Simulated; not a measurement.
## Nudged elastic band, with input and output: TaNH₄OF₃

The run: nudged elastic band of TaNH₄OF₃, multiplicity 2. Method and program: UKS PBE/def2-SVP.

It belongs to a series of runs on one base structure; here: band between the two ends. Figures and captions count atoms from 1; the log counts them from 0 in places.

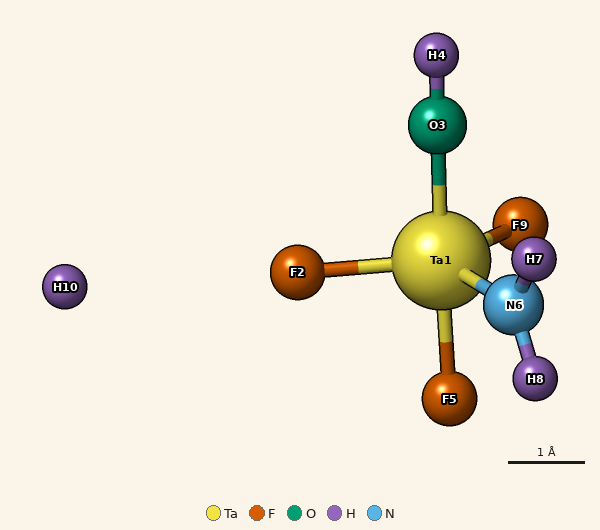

The structure as given in the input (ball-and-stick view, seen at a tilt; atoms are numbered from 1 in the order of the input). Sticks mark near contacts. Bond lengths as drawn: F–Ta 1.90 to 1.91 Å, H–N 1.02 Å, H–O 0.97 Å, N–Ta 1.97 Å and O–Ta 1.90 Å.

## The input
```yaml
crystal:
  periodic: [false, false, false]
  atoms:
    - { symbol: Ta, position_ang: [-0.164968, -0.060326, -0.049366] }
    - { symbol: F, position_ang: [1.73272, -0.021919, -0.045075] }
    - { symbol: O, position_ang: [-0.266859, -0.257994, 1.833769] }
    - { symbol: H, position_ang: [-0.32837, -0.388206, 2.789654] }
    - { symbol: F, position_ang: [-0.124521, 0.224353, -1.937284] }
    - { symbol: "N", position_ang: [-1.102588, 1.673082, 0.051714] }
    - { symbol: H, position_ang: [-1.432757, 2.120899, 0.910359] }
    - { symbol: H, position_ang: [-1.315363, 2.231117, -0.781183] }
    - { symbol: F, position_ang: [-1.215841, -1.61117, -0.359782] }
    - { symbol: H, position_ang: [4.808846, 0.031064, 0.034296] }
magnetization:
  spin_polarized: true
  initial_magnetization: 1
basis:
  gaussian: { orbitals: def2-SVP }
hamiltonian:
  xc: pbe
neb:
  order_check: false
  images: 4
  f_tol: 0.05
  max_iterations: 60
  climbing: false
  final_atoms:
    - { symbol: Ta, position_ang: [-0.12562394, 0.16245373, 0.12819518] }
    - { symbol: F, position_ang: [2.33317433, -0.74113551, 0.26623173] }
    - { symbol: O, position_ang: [-0.32232824, -0.13643342, 1.97959135] }
    - { symbol: H, position_ang: [0.14328583, -0.33032712, 2.80824176] }
    - { symbol: F, position_ang: [1.0606966, 0.64521276, -1.34629194] }
    - { symbol: "N", position_ang: [-1.2262638, 1.80583448, -0.04207877] }
    - { symbol: H, position_ang: [-1.76580234, 2.18533058, 0.74496858] }
    - { symbol: H, position_ang: [-1.56646667, 2.22274759, -0.91546021] }
    - { symbol: F, position_ang: [-0.2362383, -1.60679077, -0.61203978] }
    - { symbol: H, position_ang: [2.29586554, -0.26599231, -0.5642559] }
  initial_path:
    images:
      - { positions_ang: [[-0.164968, -0.060326, -0.049366], [1.73272, -0.021919, -0.045075], [-0.266859, -0.257994, 1.833769], [-0.32837, -0.388206, 2.789654], [-0.124521, 0.224353, -1.937284], [-1.102588, 1.673082, 0.051714], [-1.432757, 2.120899, 0.910359], [-1.315363, 2.231117, -0.781183], [-1.215841, -1.61117, -0.359782], [4.808846, 0.031064, 0.034296]] }
      - { positions_ang: [[-0.09788948, -0.03588268, -0.03037721], [1.91270821, -0.00862271, -0.02487518], [-0.16171975, -0.15798145, 1.90749172], [-0.29917503, -0.60413722, 2.613936], [-0.07104572, 0.13826685, -1.93511648], [-1.09608226, 1.75029782, 0.03204765], [-1.52043471, 2.1315449, 0.88769219], [-1.21127292, 2.33868927, -0.80727626], [-1.11116471, -1.63680115, -0.22080614], [4.24637536, 0.02552637, 0.0243857]] }
      - { positions_ang: [[-0.03081097, -0.01143936, -0.01138841], [2.09269642, 0.00467358, -0.00467536], [-0.05658049, -0.05796891, 1.98121445], [-0.26998005, -0.82006844, 2.43821799], [-0.01757045, 0.05218069, -1.93294895], [-1.08957652, 1.82751364, 0.0123813], [-1.60811241, 2.14219081, 0.86502538], [-1.10718283, 2.44626155, -0.83336951], [-1.00648842, -1.66243231, -0.08183029], [3.68390472, 0.01998874, 0.01447541]] }
      - { positions_ang: [[-0.02294215, 0.03311659, 0.02412382], [2.21278729, -0.13916972, 0.05758598], [-0.06767434, -0.03365679, 2.01037892], [-0.17564889, -0.80849267, 2.44193555], [0.21947307, 0.13635265, -1.81475054], [-1.11431168, 1.85406414, -0.00637726], [-1.67472148, 2.15507712, 0.83194729], [-1.15740356, 2.44458766, -0.86022495], [-0.81056788, -1.66155646, -0.13228184], [3.18130863, -0.03942252, -0.10523497]] }
      - { positions_ang: [[-0.07428305, 0.09778516, 0.0761595], [2.27298081, -0.44015262, 0.16190886], [-0.19500129, -0.08504511, 1.99498513], [-0.01618153, -0.56940989, 2.62508865], [0.64008484, 0.3907827, -1.58052124], [-1.17028774, 1.82994931, -0.02422801], [-1.72026191, 2.17020385, 0.78845794], [-1.36193512, 2.33366763, -0.88784258], [-0.52340309, -1.63417362, -0.37216081], [2.73858708, -0.15270742, -0.33474543]] }
      - { positions_ang: [[-0.12562394, 0.16245373, 0.12819518], [2.33317433, -0.74113551, 0.26623173], [-0.32232824, -0.13643342, 1.97959135], [0.14328583, -0.33032712, 2.80824176], [1.0606966, 0.64521276, -1.34629194], [-1.2262638, 1.80583448, -0.04207877], [-1.76580234, 2.18533058, 0.74496858], [-1.56646667, 2.22274759, -0.91546021], [-0.2362383, -1.60679077, -0.61203978], [2.29586554, -0.26599231, -0.5642559]] }
```

Run on 4 threads of AMD EPYC (Zen 5), 32 GiB of memory available, shared host.

Launch command:
```bash
dft run input.yaml --threads 4 --pin off --max-ram 5120MiB --backend cpu --events-out ev --progress --plain --runs-dir out
```

## What the program printed
```
Engine: dft, x86_64-unknown-linux-gnu
Functional definition: PBE
  parameter kappa = 0.804
  parameter beta = 0.06672455060314922
  exchange = pbe_x(kappa = kappa, mu = beta*pi^2/3)
  correlation = pbe_c(beta = beta)
1295 factors; their error is unknown
mean field evaluation 1: about -13272.0730 eV, gradient 7.1e1 eV
mean field evaluation 2: about -13060.9751 eV, gradient 2.1e2 eV
mean field evaluation 4: about -13288.7293 eV, gradient 2.3e1 eV
mean field evaluation 8: about -13290.5246 eV, gradient 3.2e-1 eV
mean field evaluation 16: about -13290.4601 eV, gradient 1.3e-3 eV
mean field -13290.46009521 eV, -488.4153999015 hartree, gradient 5.7e-5 eV, S^2 0.750001; 0 other end points of the search recorded, 0 dependent functions left out
the calculation of the forces begins
reference -13290.46016625 eV, -488.4154025121 hartree; 30, 29 occupied and 92, 93 virtual orbitals, 1295 factors
1295 factors; their error is unknown
mean field evaluation 32: about -13290.3285 eV, gradient 1.7e-1 eV
mean field -13290.32853661 eV, -488.4105652120 hartree, gradient 4.5e-5 eV, S^2 0.752377; 0 other end points of the search recorded, 0 dependent functions left out
[... from here on the field's lines of each further geometry are left out, up to the last ...]
NEB iter   1: max|band force component| = 1.626e1 eV/Å  barrier→ = 3.6353 eV  barrier← = 3.5038 eV  Δτ_max = 0.2000 Å  (317 SCF iters)
NEB iter   2: max|band force component| = 1.627e0 eV/Å  barrier→ = 0.8707 eV  barrier← = 0.7391 eV  Δτ_max = 0.1983 Å  (172 SCF iters)
NEB iter   3: max|band force component| = 8.765e-1 eV/Å  barrier→ = 0.5872 eV  barrier← = 0.4557 eV  Δτ_max = 0.1919 Å  (157 SCF iters)
NEB iter   4: max|band force component| = 8.886e-1 eV/Å  barrier→ = 0.5445 eV  barrier← = 0.4129 eV  Δτ_max = 0.0995 Å  (142 SCF iters)
NEB iter   5: max|band force component| = 4.291e-1 eV/Å  barrier→ = 0.5082 eV  barrier← = 0.3767 eV  Δτ_max = 0.1003 Å  (150 SCF iters)
NEB iter   6: max|band force component| = 3.828e-1 eV/Å  barrier→ = 0.4868 eV  barrier← = 0.3552 eV  Δτ_max = 0.1003 Å  (134 SCF iters)
NEB iter   7: max|band force component| = 2.727e-1 eV/Å  barrier→ = 0.4748 eV  barrier← = 0.3432 eV  Δτ_max = 0.0993 Å  (151 SCF iters)
NEB iter   8: max|band force component| = 1.200e-1 eV/Å  barrier→ = 0.4582 eV  barrier← = 0.3267 eV  Δτ_max = 0.2000 Å  (139 SCF iters)
NEB iter   9: max|band force component| = 2.625e-1 eV/Å  barrier→ = 0.4262 eV  barrier← = 0.2946 eV  Δτ_max = 0.1002 Å  (149 SCF iters)
NEB iter  10: max|band force component| = 1.995e-1 eV/Å  barrier→ = 0.4139 eV  barrier← = 0.2823 eV  Δτ_max = 0.1021 Å  (137 SCF iters)
NEB iter  11: max|band force component| = 1.796e-1 eV/Å  barrier→ = 0.3977 eV  barrier← = 0.2661 eV  Δτ_max = 0.1013 Å  (140 SCF iters)
NEB iter  12: max|band force component| = 3.982e-1 eV/Å  barrier→ = 0.3851 eV  barrier← = 0.2536 eV  Δτ_max = 0.0500 Å  (135 SCF iters)
NEB iter  13: max|band force component| = 4.694e-1 eV/Å  barrier→ = 0.3806 eV  barrier← = 0.2490 eV  Δτ_max = 0.0250 Å  (137 SCF iters)
NEB iter  14: max|band force component| = 1.108e-1 eV/Å  barrier→ = 0.3762 eV  barrier← = 0.2446 eV  Δτ_max = 0.0501 Å  (139 SCF iters)
NEB iter  15: max|band force component| = 2.087e-1 eV/Å  barrier→ = 0.3719 eV  barrier← = 0.2403 eV  Δτ_max = 0.0250 Å  (133 SCF iters)
NEB iter  16: max|band force component| = 9.080e-2 eV/Å  barrier→ = 0.3699 eV  barrier← = 0.2383 eV  Δτ_max = 0.0501 Å  (134 SCF iters)
NEB iter  17: max|band force component| = 6.030e-2 eV/Å  barrier→ = 0.3648 eV  barrier← = 0.2333 eV  Δτ_max = 0.0504 Å  (134 SCF iters)
NEB iter  18: max|band force component| = 8.032e-2 eV/Å  barrier→ = 0.3583 eV  barrier← = 0.2268 eV  Δτ_max = 0.0250 Å  (137 SCF iters)
the calculation of the forces begins
reference -13290.23462878 eV, -488.4071141632 hartree; 30, 29 occupied and 92, 93 virtual orbitals, 1295 factors
1295 factors; their error is unknown
mean field -13290.10415871 eV, -488.4023194763 hartree, gradient 1.6e-5 eV, S^2 0.752022; 1 other end points of the search recorded, 0 dependent functions left out
the calculation of the forces begins
reference -13290.10422526 eV, -488.4023219220 hartree; 30, 29 occupied and 92, 93 virtual orbitals, 1295 factors
NEB iter  19: max|band force component| = 4.755e-2 eV/Å  barrier→ = 0.3559 eV  barrier← = 0.2244 eV  Δτ_max = 0.0000 Å  (286 SCF iters)
```

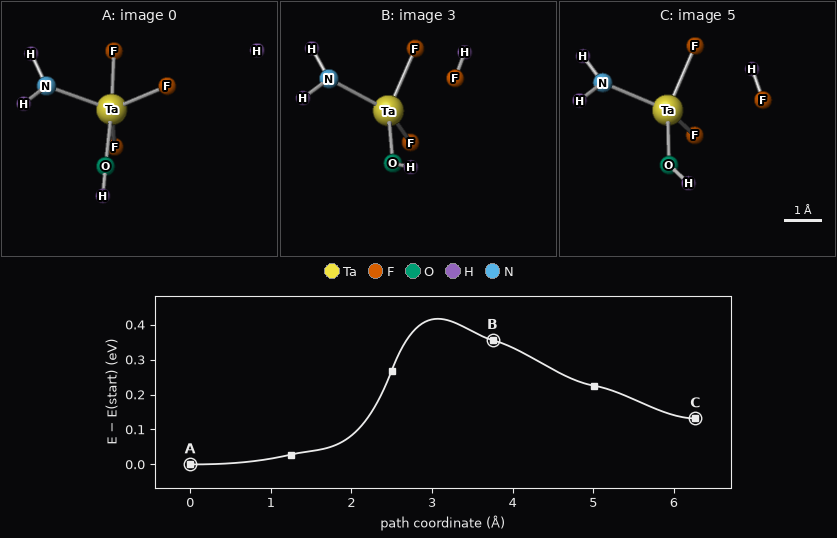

Images of the last band (counted from 0; ball-and-stick, seen at a tilt) above the energy along the path; the line is a cubic interpolation that uses the forces. The highest image is number 3, 0.356 eV above the start and 0.224 eV above the end; the end lies 0.132 eV above the start. The path is 6.26 Å long. The band converged in 19 iterations.

```
Total energy: -13290.10422526 eV, -488.4023219220 hartree
Atom 0 at    -0.521783    -0.174637    -0.057620 Å, force    -0.046955    -0.017176     0.032490 eV/Å
Atom 1 at     2.513966     0.244549     0.715723 Å, force     0.034444    -0.011187     0.005951 eV/Å
Atom 2 at    -0.309251    -0.438227     1.809306 Å, force     0.026442     0.012807    -0.024688 eV/Å
Atom 3 at     0.470641    -0.428237     2.391145 Å, force    -0.024900    -0.014017     0.021426 eV/Å
Atom 4 at     0.405089     0.000170    -1.715699 Å, force     0.049655     0.003466     0.003134 eV/Å
Atom 5 at    -0.885567     1.792820     0.023976 Å, force     0.012833     0.004888    -0.009921 eV/Å
Atom 6 at    -1.298278     2.247139     0.847424 Å, force     0.016702    -0.000314    -0.001940 eV/Å
Atom 7 at    -1.113798     2.354766    -0.805513 Å, force     0.010147    -0.002355     0.002405 eV/Å
Atom 8 at    -1.337105    -1.833240    -0.554551 Å, force     0.006605    -0.009746    -0.000503 eV/Å
Atom 9 at     2.666386     0.175796    -0.207090 Å, force    -0.084974     0.033632    -0.028354 eV/Å
Dipole moment:     0.244307     0.481334     0.232611 e Å
this run last wrote the band of iteration 19 to [file]
```

## The last band as extended XYZ (Å, eV, eV/Å)
```
10
Properties=species:S:1:pos:R:3:forces:R:3 image=0 energy=-13290.46010
Ta   -0.1650   -0.0603   -0.0494   -0.0139  -0.0008   0.0020
F     1.7327   -0.0219   -0.0451    0.0087  -0.0005   0.0020
O    -0.2669   -0.2580    1.8338    0.0055  -0.0097   0.0014
H    -0.3284   -0.3882    2.7897    0.0000   0.0043  -0.0016
F    -0.1245    0.2244   -1.9373    0.0005   0.0041   0.0013
N    -1.1026    1.6731    0.0517   -0.0040   0.0056  -0.0129
H    -1.4328    2.1209    0.9104    0.0007  -0.0009  -0.0031
H    -1.3154    2.2311   -0.7812    0.0025  -0.0041   0.0087
F    -1.2158   -1.6112   -0.3598   -0.0005   0.0015   0.0021
H     4.8088    0.0311    0.0343    0.0005   0.0004   0.0000
10
Properties=species:S:1:pos:R:3:forces:R:3 image=1 energy=-13290.43190
Ta   -0.0858   -0.0011    0.0458   -0.0043  -0.0014   0.0037
F     1.7716    0.2046    0.4110   -0.0001  -0.0086  -0.0086
O    -0.3858   -0.2662    1.9073    0.0165   0.0227   0.0016
H    -0.1179   -0.3091    2.8371   -0.0447  -0.0060   0.0165
F     0.3716    0.3022   -1.7837   -0.0170   0.0151  -0.0032
N    -1.1667    1.6437   -0.0027   -0.0028   0.0044  -0.0018
H    -1.6618    2.0530    0.7942   -0.0062  -0.0084   0.0008
H    -1.2778    2.2063   -0.8524   -0.0025  -0.0035   0.0040
F    -0.9993   -1.5875   -0.4500    0.0076  -0.0033   0.0037
H     4.1422   -0.3050   -0.4596    0.0535  -0.0110  -0.0166
10
Properties=species:S:1:pos:R:3:forces:R:3 image=2 energy=-13290.19137
Ta   -0.1464   -0.0649    0.0439    0.2475   0.0579   0.0837
F     1.6916    0.1406    0.6153   -0.5657  -0.0926  -0.0967
O    -0.4025   -0.4449    1.9073   -0.0165   0.0013   0.0618
H     0.3111   -0.4493    2.5702   -0.1076  -0.0407   0.1314
F     0.5570   -0.0042   -1.7261    0.0754   0.0021  -0.0121
N    -1.0109    1.6968   -0.0120   -0.0738  -0.0629  -0.0047
H    -1.3769    2.1971    0.8043   -0.0356  -0.0390   0.0040
H    -1.0974    2.2686   -0.8604    0.0122  -0.0540  -0.0054
F    -1.2536   -1.5268   -0.4701    0.0505   0.2179   0.0686
H     3.3184    0.1278   -0.4251    0.4135   0.0101  -0.2307
10
Properties=species:S:1:pos:R:3:forces:R:3 image=3 energy=-13290.10416
Ta   -0.5218   -0.1746   -0.0576   -0.0470  -0.0172   0.0325
F     2.5140    0.2445    0.7157    0.0344  -0.0112   0.0060
O    -0.3093   -0.4382    1.8093    0.0264   0.0128  -0.0247
H     0.4706   -0.4282    2.3911   -0.0249  -0.0140   0.0214
F     0.4051    0.0002   -1.7157    0.0497   0.0035   0.0031
N    -0.8856    1.7928    0.0240    0.0128   0.0049  -0.0099
H    -1.2983    2.2471    0.8474    0.0167  -0.0003  -0.0019
H    -1.1138    2.3548   -0.8055    0.0101  -0.0024   0.0024
F    -1.3371   -1.8332   -0.5546    0.0066  -0.0097  -0.0005
H     2.6664    0.1758   -0.2071   -0.0850   0.0336  -0.0284
10
Properties=species:S:1:pos:R:3:forces:R:3 image=4 energy=-13290.23456
Ta   -0.3810   -0.0557    0.0669   -0.0226   0.0126  -0.0087
F     2.6910   -0.1357    0.3549    0.0049  -0.0171  -0.0206
O    -0.4762   -0.3249    1.9316    0.0357  -0.0002   0.0016
H     0.1266   -0.4745    2.6797   -0.0352   0.0029   0.0180
F     0.8376    0.2305   -1.4119    0.0257  -0.0023   0.0130
N    -1.0296    1.8273   -0.0047   -0.0053   0.0003   0.0138
H    -1.5029    2.2787    0.7876   -0.0100  -0.0002  -0.0029
H    -1.2526    2.3488   -0.8608    0.0023  -0.0019  -0.0035
F    -0.7440   -1.8138   -0.5993    0.0225   0.0069   0.0019
H     2.3215    0.0603   -0.4970   -0.0181  -0.0009  -0.0124
10
Properties=species:S:1:pos:R:3:forces:R:3 image=5 energy=-13290.32854
Ta   -0.1256    0.1625    0.1282   -0.0105   0.0126   0.0027
F     2.3332   -0.7411    0.2662    0.0017  -0.0093   0.0237
O    -0.3223   -0.1364    1.9796   -0.0121  -0.0027   0.0084
H     0.1433   -0.3303    2.8082    0.0089   0.0013   0.0033
F     1.0607    0.6452   -1.3463    0.0121   0.0072  -0.0085
N    -1.2263    1.8058   -0.0421    0.0068  -0.0154   0.0112
H    -1.7658    2.1853    0.7450    0.0030  -0.0002  -0.0025
H    -1.5665    2.2227   -0.9155   -0.0062   0.0048  -0.0093
F    -0.2362   -1.6068   -0.6120   -0.0031  -0.0050  -0.0046
H     2.2959   -0.2660   -0.5643   -0.0007   0.0067  -0.0245
```

## Results in brief

- outcome: converged
- highest image above the start: 0.356 eV
- highest image above the end: 0.224 eV
- wall time: 89 s (CPU time 5.5 min)
- peak memory: 0.26 GiB

Whether the highest image is a saddle point, and of what order, was not checked.
